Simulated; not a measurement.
# Geometry relaxation, with input and output: Ir

The run: geometry relaxation of Ir (Fm-3m, 1 atom in the cell). Method and program: DFT, PBEsol, plane waves, PAW, no spin polarisation.

The structure was built on a prototype by a generator; it need not be a known phase. Figures and captions count atoms from 1; the log counts them from 0 in places.

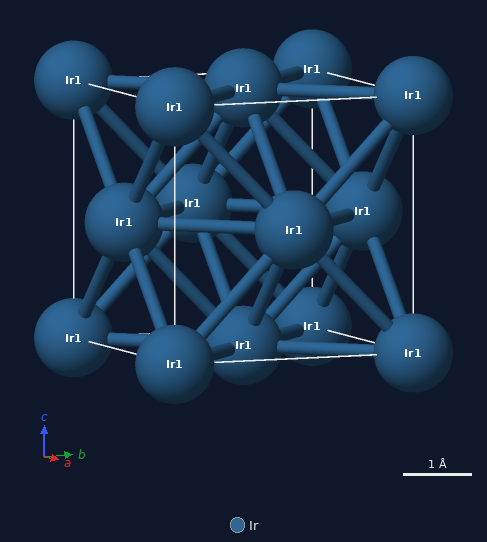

Fig. 1: The structure as given in the input (ball-and-stick view of the cell 4 times as large as that of the calculation, set on its symmetry axes, seen slightly off an axis; atoms are numbered from 1 in the order of the input). Near neighbours in the crystal (not all of them lie inside the picture): Ir has 12 Ir at 2.71 Å.

## Input file
```yaml
crystal:
  lattice:
    - [0.0, 1.9197388244, 1.9197388244]
    - [1.9197388244, 0.0, 1.9197388244]
    - [1.9197388244, 1.9197388244, 0.0]
  atoms:
    - { symbol: Ir, position: [0.0, 0.0, 0.0] }
kpoints:
  mp_grid: { grid: [19, 19, 19] }
scf:
  occupations: { method: fermi_dirac, width: 0.08 }
  convergence: { dr2_threshold: 1.0e-05 }
  algorithm: direct_min
hamiltonian:
  xc: pbesol
  pseudopotentials: { kind: paw }
output:
  forces: true
  stress: true
relax:
  f_tol: 0.005
  max_steps: 40
  cell: {}
```

Run as:
```bash
dft run input.yaml --threads 1 --pin off --max-ram 2048MiB --backend cpu --events-out ev --progress --plain --runs-dir out
```

## The program's output
```
Warning: scf.convergence.dr2_threshold = 1e-5 eV is looser than this run's default, which is 1e-7 eV or tighter. The error in the forces grows as the threshold's square root, so leave the key out unless less accurate forces are enough
Warning: relax.cell: scf.convergence.dr2_threshold = 1e-5 eV is looser than the 1e-10 eV advised for a relaxation that steers and ends on the stress (1e-10 eV for each atom of the cell: 1). What an SCF threshold leaves in a stress goes as its square root, and in the free energy as the threshold itself, and one threshold admits the most on a small cell: of the crystals measured, under no hybrid functional and no lock of the moments, on runs that ended without the residual-converged pass, on stresses that held no estimate of that error, the worst erred by over 100 MPa in a component at 1e-7 eV an atom and by under 5 at 1e-10. Set scf.convergence.dr2_threshold to 1e-10 eV or tighter. The threshold is an SCF's pass mark: one that does not reach it within its budget of iterations ends unconverged, or closes short of it on a stop that the run arms, and scf.convergence.dr2_threshold's page says what that costs each kind of run
The last accepted step is kept in [file] (removed where the run ends without a failure and the disk answers)
Engine: dft, aarch64-unknown-linux-gnu
Pseudopotentials: kind: paw
Pseudopotential: Ir, paw, valence charge 17, recommended cutoff 420 eV (normal), Ir.paw
Functional definition: PBEsol
  exchange = pbesol_x
  correlation = pbesol_c
Crystal: 1 atoms, lattice volume = 14.150 Å³
Basis set: ecut = 420 eV, 283 PW (Γ), exchange–correlation on 40×40×40 points (8 copies of the dense FFT grid, shifted against one another)
Bands: 13, of which v1, the nominal top of the filled ones, is band 9 counted from 1 (8 counted from 0)
Symmetry: 48 space group operations
Space group: Fm-3m (ITA 225), of the structure as read, at distance tolerance 2.4e-5 Å
k-points: 220 of 6859
Non-local potential: Ir, projectors of the file, l = 0: 3, l = 1: 2, l = 2: 2, l = 3: 1
PAW form: soft (Blöchl's): semilocal exchange-correlation on the pseudo side does not see the compensation charge
PAW frozen core: Ir, regenerated for the run's functional, and the local potential with it (the file was generated under x = pbe(κ = 0.804, μ = 0.2195149727645171), c = pbe(β = 0.06672455060314922))
PAW one-centre angular grid: Ir, 590 points (default); XC on 64 Gauss nodes
Initial density: superposition of atomic densities (neutral atoms: chi_scale 0, normalization atom), corrected by the library's trained network
Initial wavefunctions: pseudopotential atomic-orbital guess
Functional: x = pbesol(κ = 0.804, μ = 0.12345679012345678), c = pbesol(β = 0.046)
SCF iter   1: F=—  HF=-11799.038744 eV  |F-HF|=—  |Δ(HF+E_count)|=         —  Δρ=5.66e-3  dr2=1.97e-3  ethr=1.77e-3  ⟨swp⟩=6.4  Hψ=11820  notcnv=0
preconditioner: auto → none  [metal: Δε(μ)=0.018 eV  Ē_g=14.202 eV  σ=0.080 eV  W_gap=0.06  n_scr=0 (ndim 8)  ℏωp=29.6 eV  f_vac=0.000  D(μ)=1.16/eV (n_scr^D=14)]
SCF iter   2: F=—  HF=-11799.038886 eV  |F-HF|=—  |Δ(HF+E_count)|=   1.42e-4  Δρ=1.35e-3  dr2=2.17e-4  ethr=1.16e-5  ⟨swp⟩=3.1  Hψ=6244  notcnv=0  defer=5
iter 3 solved again at ethr=1.96e-9 eV; its pass at ethr=1.28e-6 eV (dr2=3.33e-7 eV) is discarded
SCF iter   3: F=-11799.038800 eV  HF=-11799.038800 eV  |F-HF|=2.32e-7  |Δ(HF+E_count)|=   8.61e-5  Δρ=7.44e-5  dr2=3.45e-7  ethr=1.96e-9  ⟨swp⟩=3.1  Hψ=11400  notcnv=0
SCF 1 converged in 3 iterations: F = -11799.038800 eV  dr2 = 3.45e-7
  Residual-converged pass: ⟨swp⟩=1.8  Hψ=3224  notcnv=0  max |occ|·‖R‖ = 6.6e-5 eV (tolerance 6.7e-5 eV)  dr2=3.45e-7  dr2_onsite=5.25e-8  max |Δocc| = 6.2e-10
  greatest PAW one-centre occupation: 1.000 electrons in one spin orbital (limit 2), on the Ir atom at site 0 (counted from 0), in its partial waves of l = 0
relax step   1: F+E_penalty+E_count = -11799.03879953 eV  Δ(F+E_penalty+E_count) = +0.000e0 eV  max|allowed force component| = 0.000e0 eV/Å  Δτ_max = 0.0000 Å  P = -2.414 GPa  Ω = 14.150 Å³  (3 SCF iters, accepted)
Crystal: 1 atoms, lattice volume = 13.898 Å³
Initial density: handed on by an earlier stage of this run
Initial wavefunctions: those handed on with the density
iter 1 solved again at ethr=4.64e-7 eV; its pass at ethr=1.00e-1 eV (dr2=7.88e-5 eV) is discarded
SCF iter   1: F=—  HF=-11799.037287 eV  |F-HF|=—  |Δ(HF+E_count)|=         —  Δρ=8.03e-4  dr2=5.12e-5  ethr=4.64e-7  ⟨swp⟩=5.4  Hψ=16371  notcnv=0
preconditioner: auto → none  [metal: Δε(μ)=0.019 eV  Ē_g=14.426 eV  σ=0.080 eV  W_gap=0.06  n_scr=0 (ndim 8)  ℏωp=29.9 eV  f_vac=0.000  D(μ)=1.13/eV (n_scr^D=14)]
iter 2 solved again at ethr=2.84e-8 eV; its pass at ethr=3.01e-7 eV (dr2=4.82e-6 eV) is discarded
SCF iter   2: F=—  HF=-11799.037290 eV  |F-HF|=—  |Δ(HF+E_count)|=   3.28e-6  Δρ=2.01e-4  dr2=4.85e-6  ethr=2.84e-8  ⟨swp⟩=2.0  Hψ=10784  notcnv=0
SCF iter   3: F=-11799.037288 eV  HF=-11799.037288 eV  |F-HF|=1.70e-9  |Δ(HF+E_count)|=   1.92e-6  Δρ=8.54e-6  dr2=2.91e-9  ethr=2.84e-8  ⟨swp⟩=2.0  Hψ=4844  notcnv=0
SCF 2 converged in 3 iterations: F = -11799.037288 eV  dr2 = 2.91e-9
  Residual-converged pass: ⟨swp⟩=2.0  Hψ=4678  notcnv=0  max |occ|·‖R‖ = 6.5e-5 eV (tolerance 6.7e-5 eV)  dr2=3.48e-9  dr2_onsite=3.66e-10  max |Δocc| = 1.1e-10
relax step   2: F+E_penalty+E_count = -11799.03728793 eV  Δ(F+E_penalty+E_count) = +1.512e-3 eV  max|allowed force component| = 0.000e0 eV/Å  Δτ_max = 0.0000 Å  P = +4.598 GPa  Ω = 13.898 Å³  energy of the carried Pulay correction = +1.076e-4 eV  (3 SCF iters, rejected (line search))
Crystal: 1 atoms, lattice volume = 14.062 Å³
iter 1 solved again at ethr=1.85e-7 eV; its pass at ethr=1.00e-1 eV (dr2=3.15e-5 eV) is discarded
SCF iter   1: F=—  HF=-11799.039518 eV  |F-HF|=—  |Δ(HF+E_count)|=         —  Δρ=5.27e-4  dr2=2.06e-5  ethr=1.85e-7  ⟨swp⟩=5.2  Hψ=16391  notcnv=0
preconditioner: auto → none  [metal: Δε(μ)=0.004 eV  Ē_g=14.293 eV  σ=0.080 eV  W_gap=0.01  n_scr=0 (ndim 8)  ℏωp=29.7 eV  f_vac=0.000  D(μ)=1.15/eV (n_scr^D=14)]
iter 2 solved again at ethr=9.33e-9 eV; its pass at ethr=1.21e-7 eV (dr2=1.59e-6 eV) is discarded
SCF iter   2: F=-11799.039518 eV  HF=-11799.039520 eV  |F-HF|=1.34e-6  |Δ(HF+E_count)|=   2.11e-6  Δρ=1.13e-4  dr2=1.60e-6  ethr=9.33e-9  ⟨swp⟩=2.0  Hψ=10765  notcnv=0
SCF 3 converged in 2 iterations: F = -11799.039518 eV  dr2 = 1.60e-6
  Residual-converged pass: ⟨swp⟩=2.0  Hψ=3628  notcnv=0  max |occ|·‖R‖ = 6.6e-5 eV (tolerance 6.7e-5 eV)  dr2=1.60e-6  dr2_onsite=1.13e-7  max |Δocc| = 5.4e-11
relax step   3: F+E_penalty+E_count = -11799.03951844 eV  Δ(F+E_penalty+E_count) = -7.189e-4 eV  max|allowed force component| = 0.000e0 eV/Å  Δτ_max = 0.0000 Å  P = -0.056 GPa  Ω = 14.062 Å³  energy of the carried Pulay correction = +3.728e-5 eV  (2 SCF iters, accepted)
Crystal: 1 atoms, lattice volume = 14.060 Å³
iter 1 solved again at ethr=1.85e-9 eV; its pass at ethr=1.00e-1 eV (dr2=3.14e-7 eV) is discarded
SCF iter   1: F=—  HF=-11799.039521 eV  |F-HF|=—  |Δ(HF+E_count)|=         —  Δρ=1.16e-4  dr2=1.72e-6  ethr=1.85e-9  ⟨swp⟩=4.7  Hψ=13334  notcnv=0
eigensolver tolerance schedule calibrated: the retry pair's looser diagonalisation under-reported the residual by θ = 0.82 (0.11/decade); ethr = c·dr2/N_el runs at the constant in force after the calibration composes with the one it found (an armed cap, an earlier calibration), c = 9.0e-2
preconditioner: auto → none  [metal: Δε(μ)=0.004 eV  Ē_g=14.294 eV  σ=0.080 eV  W_gap=0.01  n_scr=0 (ndim 8)  ℏωp=29.7 eV  f_vac=0.000  D(μ)=1.15/eV (n_scr^D=14)]
SCF iter   2: F=-11799.039520 eV  HF=-11799.039521 eV  |F-HF|=2.47e-7  |Δ(HF+E_count)|=   5.54e-7  Δρ=5.11e-5  dr2=2.87e-7  ethr=1.85e-9  ⟨swp⟩=3.0  Hψ=6830  notcnv=0
SCF 4 converged in 2 iterations: F = -11799.039520 eV  dr2 = 2.87e-7
  Residual-converged pass: ⟨swp⟩=1.9  Hψ=3344  notcnv=0  max |occ|·‖R‖ = 6.7e-5 eV (tolerance 6.7e-5 eV)  dr2=2.87e-7  dr2_onsite=2.49e-8  max |Δocc| = 3.2e-11
relax step   4: F+E_penalty+E_count = -11799.03952028 eV  Δ(F+E_penalty+E_count) = -1.846e-6 eV  max|allowed force component| = 0.000e0 eV/Å  Δτ_max = 0.0000 Å  P = -0.003 GPa  Ω = 14.060 Å³  energy of the carried Pulay correction = +3.815e-5 eV  (2 SCF iters, accepted)
Initial wavefunctions: pseudopotential atomic-orbital guess (no wavefunctions were taken with the density)
iter 1 solved again at ethr=4.41e-8 eV; its pass at ethr=1.00e-1 eV (dr2=7.50e-6 eV) is discarded
SCF iter   1: F=—  HF=-11799.039478 eV  |F-HF|=—  |Δ(HF+E_count)|=         —  Δρ=5.99e-5  dr2=3.38e-7  ethr=4.41e-8  ⟨swp⟩=8.8  Hψ=23351  notcnv=0
SCF iter   2: F=-11799.039477 eV  HF=-11799.039478 eV  |F-HF|=5.44e-8  |Δ(HF+E_count)|=   1.15e-7  Δρ=2.49e-5  dr2=6.35e-8  ethr=1.99e-9  ⟨swp⟩=3.0  Hψ=6830  notcnv=0
SCF 5 converged in 2 iterations: F = -11799.039477 eV  dr2 = 6.35e-8
relax step   5: F+E_penalty+E_count = -11799.03947747 eV  Δ(F+E_penalty+E_count) = +4.282e-5 eV  max|allowed force component| = 0.000e0 eV/Å  Δτ_max = 0.0000 Å  P = +0.005 GPa  Ω = 14.060 Å³  stress off target by 4.72e-3 GPa  SCF on the basis re-selected at this cell (its energy is not comparable with the rows above)  (2 SCF iters)
```

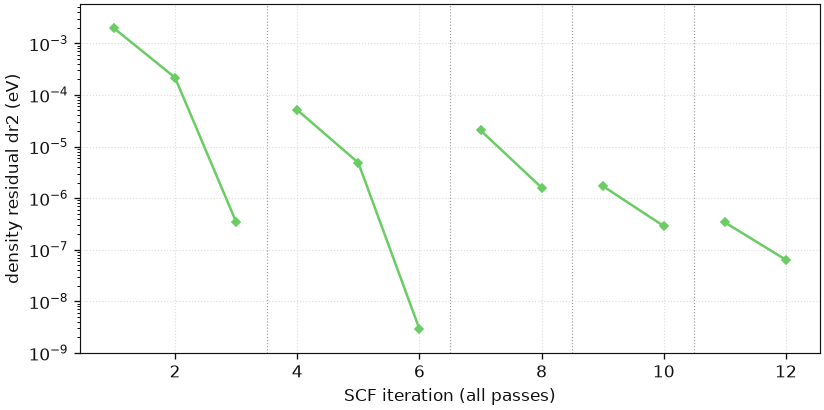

Fig. 2: Convergence of the self-consistent field: density residual dr2 against the SCF iteration. The dotted lines part the SCF passes of the relaxation: geometry steps, rejected trials and re-solves on a re-selected basis. The 5 passes take 2 to 3 iterations each, 12 in all.

```
basis re-selected at this cell: Δ(F+E_penalty+E_count) = +4.282e-5 eV, ΔP = +0.007 GPa vs the last step (what re-selecting the basis moved, of the pressure what is left beyond the Pulay correction that the steps carried, after the strain that the cell walked since its last selection, with what the two solves' SCF thresholds leave and, on support functions, any second-order correction that the steps lacked; it is no measure of the basis error at this ecutwfc). This SCF's stress stands 4.72e-3 GPa from its target on what of the cell is left free (relax.cell.stress_tol is 5.00e-2 GPa) and its largest allowed force component is 0.00e0 eV/Å (relax.f_tol is 5.00e-3 eV/Å): within both
SCF converged after 2 iterations
Stability not checked: this state was not tested for a lower state beside it, because a direct minimisation reached the state, and no test of it is asked (direct_minimisation; see scf.lower_state_search)
Free energy (F): -11799.039477 eV
Harris-Foulkes:  -11799.039478 eV  (|F-HF|=5.44e-8)
Internal energy: -11799.016309 eV  (E = F + TS)
E sigma→0 (E₀):  -11799.027893 eV
Entropy (-TS):   -0.023168 eV (-23.168 meV/atom)
Fermi energy:    25.836411 eV
--- Per-component energies (eV) ---
  E_band       = -82.486781
  E_kinetic    = 623.490602
  E_local      = -1059.040257  (includes V_loc(G=0)·N_el)
  E_nonlocal   = 75.816893
  E_hartree    = 405.830761
  E_xc         = -266.668245
  E_vxc        = -299.919563  (∫ρ·V_xc dr)
  E_paw        = -9088.726156  (= ΣΔE_a)
  E_vpaw       = -234.505842  (= ΣTr[D̂ρ^β])
  E_aug_tail   = 0.000051  (compensation charges beyond the density's cutoff)
  E_ewald      = -2489.985243
  E_core_change = 0.265285  (= ΣΔE_core)
  E_smearing   = -0.023168  (= −TS)
  E_closure    = 0.000000  (closes the sum)
  Σ components = -11799.039477   (vs F -11799.039477, Δ=0.00e0)
--- Forces (eV/Å), atoms counted from 1 ---
  atom   1  Ir    -0.00000000    -0.00000000     0.00000000
  max |Σ_I F_I| component: 2.63e-31 eV/Å
--- Stress (GPa, compression-positive) ---
        0.004717      -0.000000      -0.000000
       -0.000000       0.004717      -0.000000
       -0.000000      -0.000000       0.004717
  P = ⅓ Tr σ = 0.0047 GPa (0.047 kbar)
--- Band table (eV; the first three rows and the last of 220) ---
  k-point 0: bands = ["-67.0564", "-23.4993", "-23.4993", "-23.4993", "14.6067", "21.9150", "21.9150", "21.9150", "24.6596", "24.6596", "39.4029", "44.9383", "44.9383"]
  k-point 1: bands = ["-67.0546", "-23.5222", "-23.5025", "-23.5025", "14.7320", "21.8465", "21.9695", "21.9695", "24.6229", "24.6229", "39.6217", "44.3448", "45.1475"]
  k-point 2: bands = ["-67.0492", "-23.5881", "-23.5115", "-23.5115", "15.0962", "21.6677", "22.1146", "22.1146", "24.5392", "24.5392", "40.2295", "43.1048", "45.7597"]
  k-point 219: bands = ["-66.9661", "-24.0515", "-24.0204", "-23.8015", "19.5132", "20.6408", "21.1695", "24.0602", "27.2975", "33.5899", "34.6929", "35.5143", "39.3431"]
--- Relaxed structure (4 steps of the walk, 3 accepted, 1 SCFs on fresh bases) ---
  F+E_penalty+E_count = -11799.03947747 eV   max|allowed force component| = 0.000e0 eV/Å   (the final SCF, on the basis selected at the relaxed cell)
  cell:  # Å, volume = 14.0601 Å³
    - [-1.095504987072552e-33, 1.915663186136195, 1.915663186136195]
    - [1.915663186136195, 1.7833802115134557e-34, 1.915663186136195]
    - [1.915663186136195, 1.915663186136195, -2.5476860164477955e-34]
  atoms:
    - { symbol: Ir, position: [0.0, 0.0, 0.0] }
```

## Trajectory as extended XYZ (Å, eV, eV/Å), 5 frames, from step=1 to step=5
```
1
Lattice="0.0000 1.9197 1.9197 1.9197 0.0000 1.9197 1.9197 1.9197 0.0000" Properties=species:S:1:pos:R:3:forces:R:3 step=1 energy=-11799.03880 pressure_GPa=-2.41
Ir    0.0000    0.0000    0.0000    0.0000   0.0000   0.0000
1
Lattice="0.0000 1.9083 1.9083 1.9083 0.0000 1.9083 1.9083 1.9083 0.0000" Properties=species:S:1:pos:R:3:forces:R:3 step=2 energy=-11799.03729 pressure_GPa=4.60 accepted=F
Ir    0.0000    0.0000    0.0000    0.0000   0.0000   0.0000
1
Lattice="0.0000 1.9158 1.9158 1.9158 0.0000 1.9158 1.9158 1.9158 0.0000" Properties=species:S:1:pos:R:3:forces:R:3 step=3 energy=-11799.03952 pressure_GPa=-0.06
Ir    0.0000    0.0000    0.0000    0.0000   0.0000   0.0000
1
Lattice="0.0000 1.9157 1.9157 1.9157 0.0000 1.9157 1.9157 1.9157 0.0000" Properties=species:S:1:pos:R:3:forces:R:3 step=4 energy=-11799.03952 pressure_GPa=-0.00
Ir    0.0000    0.0000    0.0000    0.0000   0.0000   0.0000
1
Lattice="0.0000 1.9157 1.9157 1.9157 0.0000 1.9157 1.9157 1.9157 0.0000" Properties=species:S:1:pos:R:3:forces:R:3 step=5 energy=-11799.03948 pressure_GPa=0.00
Ir    0.0000    0.0000    0.0000    0.0000   0.0000   0.0000
```

## Summary

| quantity | value |
| --- | --- |
| outcome | converged |
| space group (tolerance 0.01 Å) | Fm-3m (225) |
| electrons treated | 17 |
| free energy | −11799.0395 eV |
| Fermi energy | 25.836 eV |
| pressure | 0.00 GPa |
| final volume | 14.06 Å³ |
| largest force (length of the vector) at the end | under 0.001 eV/Å |
| final cell | a = 2.709 Å, b = 2.709 Å, c = 2.709 Å, α = 60.00°, β = 60.00°, γ = 60.00° |
| hardware | 1 thread of Arm Neoverse V1, 112 GiB of memory available, shared host |
| wall time | 12 s |
| peak memory | 0.31 GiB |

Settings chosen away from the usual ones: scf.convergence.dr2_threshold = 1e-05, scf.algorithm = "direct_min". These settings are looser than, or depart from, a standard set-up, so the numbers are not reference values for this system. Warnings of the run: the SCF threshold is loose for the printed forces; the SCF threshold is looser than advised for the printed stress. Spin–orbit coupling is left out, which matters for Ir.
